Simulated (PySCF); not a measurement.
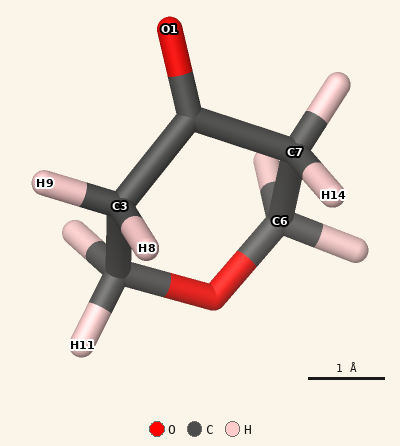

The input geometry (stick view, seen at a tilt; atoms are numbered from 1 in the order of the input). Bond lengths as drawn: C–C 1.52 to 1.59 Å, C–H 1.08 to 1.14 Å and C–O 1.22 to 1.39 Å.

**Run report: C5H8O2, NMR shielding calculation**

- system: C5H8O2 (tetrahydro-4h-pyran-4-one), SMILES O=C1CCOCC1
- method: GIAO BP86/pcSseg-1 NMR shielding, non-relativistic, gas phase (PySCF 2.14.0)

The geometry comes from this level: GFN2-xTB, MD frame at 2683.5 fs, 300 K. Figures and captions count atoms from 1; the log counts them from 0 in places.

## Input file
```
{"job": {"kind": "nmr", "xc": "BP86", "basis": "pcSseg-1", "pop": false}, "charge": 0, "multiplicity": 1}
O      4.124264     1.941835     3.643246
C      4.463243     0.863478     3.194448
C      3.694044    -0.437060     3.348500
C      3.518404    -1.099733     1.954441
O      4.701151    -1.212164     1.226050
C      5.424181    -0.060044     1.020395
C      5.771420     0.665745     2.391085
H      4.255165    -1.082366     4.044666
H      2.737027    -0.306567     3.838438
H      2.768131    -0.546265     1.409581
H      3.159098    -2.131673     1.996680
H      5.025463     0.817372     0.417995
H      6.403190    -0.284435     0.559945
H      6.466939     0.036126     3.004050
H      6.194215     1.648377     2.183930
```

The first line tells a small driver script what to run in PySCF; the rest is the geometry in Å.

Launch command:
```bash
OMP_NUM_THREADS=1 python <driver script> task.json out
```

## What the program printed
```
coarse grid: 12568 points
cycle   1  E = -345.4509251348  dE =  8.431e-01  |g| = 1.009e+00  |ddm| = 3.444e+00
cycle   2  E = -344.4411050818  dE =  1.010e+00  |g| = 2.400e+00  |ddm| = 4.154e+00
cycle   3  E = -345.6043465078  dE = -1.163e+00  |g| = 4.315e-01  |ddm| = 3.586e+00
cycle   4  E = -345.6424063467  dE = -3.806e-02  |g| = 1.564e-01  |ddm| = 4.664e-01
cycle   5  E = -345.6462475519  dE = -3.841e-03  |g| = 6.784e-02  |ddm| = 1.658e-01
cycle   6  E = -345.6470897245  dE = -8.422e-04  |g| = 1.735e-02  |ddm| = 6.933e-02
cycle   7  E = -345.6471524967  dE = -6.277e-05  |g| = 2.571e-03  |ddm| = 1.393e-02
cycle   8  E = -345.6471538274  dE = -1.331e-06  |g| = 1.073e-03  |ddm| = 3.895e-03
final grid: 121432 points
cycle   9  E = -345.7385615594  dE = -3.913e-05  |g| = 1.192e-02  |ddm| = 2.664e-02
cycle  10  E = -345.7384133641  dE =  1.482e-04  |g| = 3.041e-02  |ddm| = 2.821e-02
cycle  11  E = -345.7385828628  dE = -1.695e-04  |g| = 4.445e-03  |ddm| = 2.363e-02
cycle  12  E = -345.7385866157  dE = -3.753e-06  |g| = 6.544e-04  |ddm| = 3.671e-03
cycle  13  E = -345.7385866924  dE = -7.666e-08  |g| = 2.279e-04  |ddm| = 8.247e-04
cycle  14  E = -345.7385867047  dE = -1.234e-08  |g| = 4.616e-05  |ddm| = 2.521e-04
cycle  15  E = -345.7385867052  dE = -4.745e-10  |g| = 1.261e-05  |ddm| = 5.545e-05
```

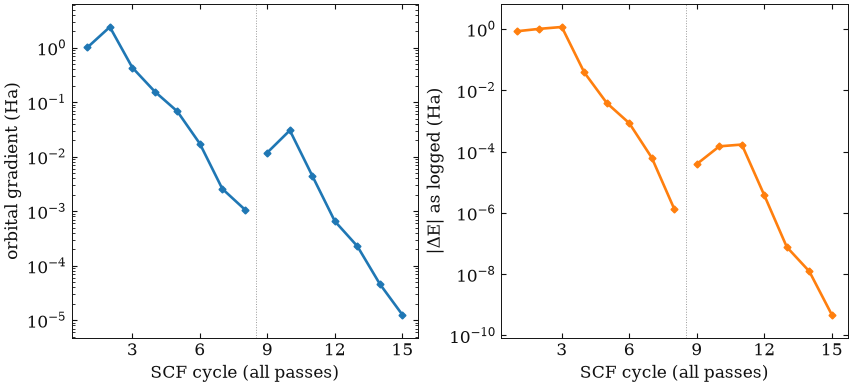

Convergence of the self-consistent field: orbital gradient and size of the energy change against the SCF cycle. The dotted line marks the change from a coarse to the final integration grid. The first 8 cycles use a coarse grid, the final grid takes over at cycle 9, and the field converges after 15 cycles in all.

```
converged SCF energy = -345.7385867052

GIAO shielding tensors (ppm)
atom      isotropic    diamagn.    paramagn.     s11        s22        s33       span
  0 O     -342.242     397.225    -739.467   -913.951   -408.108    295.333   1209.284
  1 C      -29.746     243.095    -272.840   -112.717    -75.597     99.077    211.794
  2 C      135.574     252.157    -116.583    118.139    130.188    158.397     40.259
  3 C      109.671     253.570    -143.900     71.160     95.098    162.755     91.595
  4 O      275.028     390.906    -115.879    210.518    299.169    315.396    104.878
  5 C      107.730     236.281    -128.551     71.458     91.026    160.707     89.250
  6 C      123.899     258.843    -134.944    103.616    121.708    146.373     42.757
  7 H       28.871      25.787       3.084     26.393     27.358     32.861      6.468
  8 H       29.844      34.850      -5.006     27.036     28.057     34.438      7.403
  9 H       28.042      39.746     -11.704     22.782     28.271     33.072     10.290
 10 H       26.965      33.629      -6.663     22.343     26.379     32.173      9.830
 11 H       26.861      31.448      -4.588     21.571     27.105     31.905     10.334
 12 H       26.831      23.743       3.088     22.548     26.026     31.918      9.371
 13 H       28.316      22.422       5.894     26.049     26.832     32.068      6.019
 14 H       29.596      26.561       3.036     27.076     28.337     33.377      6.301
```

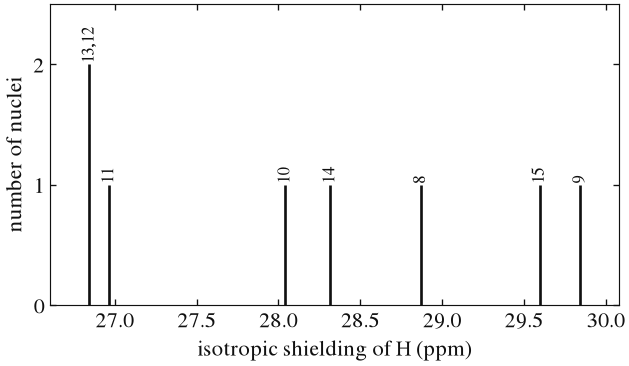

Isotropic shieldings of the hydrogen nuclei in this fixed geometry, labelled by atom number; shielding grows to the right, so chemical shift grows to the left. The least shielded is H13 (26.8 ppm), the most shielded H9 (29.8 ppm).

## Summary

| quantity | value |
| --- | --- |
| outcome | converged |
| total energy | −345.738587 hartree |
| HOMO | −5.70 eV |
| LUMO | −1.86 eV |
| dipole moment | 1.96 D |
| isotropic shielding, O | −342.2 to 275.0 ppm |
| isotropic shielding, C | −29.7 to 135.6 ppm |
| isotropic shielding, H | 26.8 to 29.8 ppm |
| hardware | 1 CPU thread, shared host |
| wall time | 26 s |
| peak memory | 0.65 GiB |

Hardware used: one thread of Arm Neoverse V1. The machine was shared with other jobs.
